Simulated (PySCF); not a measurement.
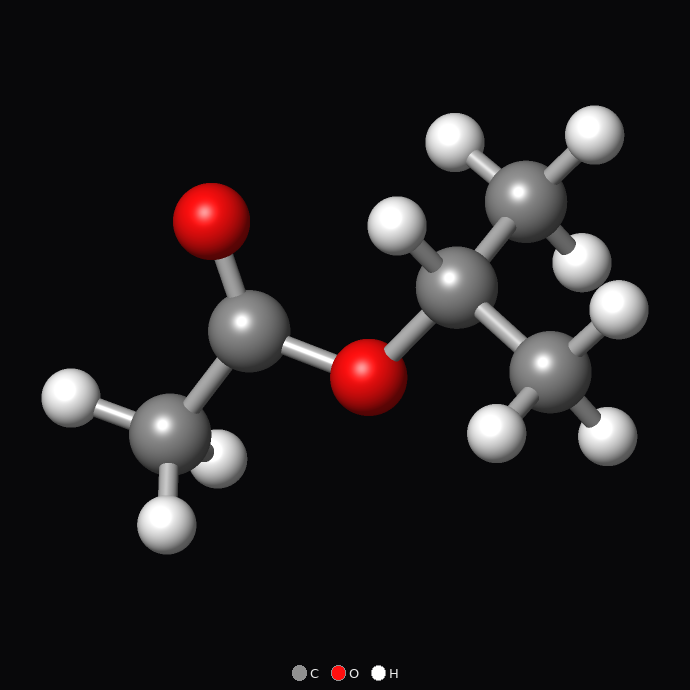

Source: calculation with PySCF.

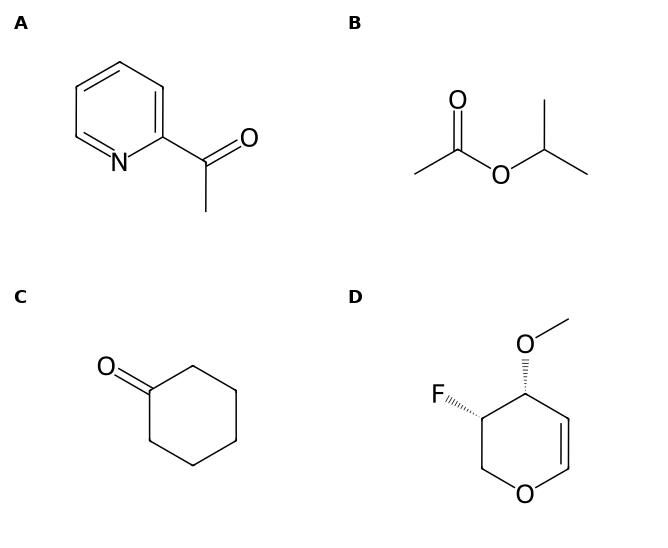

> The first picture shows one of the molecules drawn in the second. Which?

B, `CC(=O)OC(C)C`.

Timing: 4 timed runs behind this (inputs of 16 to 18 atoms) took 7.1 to 11 min of wall time each, on 1 to 2 threads of AMD EPYC or Intel Xeon at 2.5 GHz. The hosts were shared, so the times are rough.
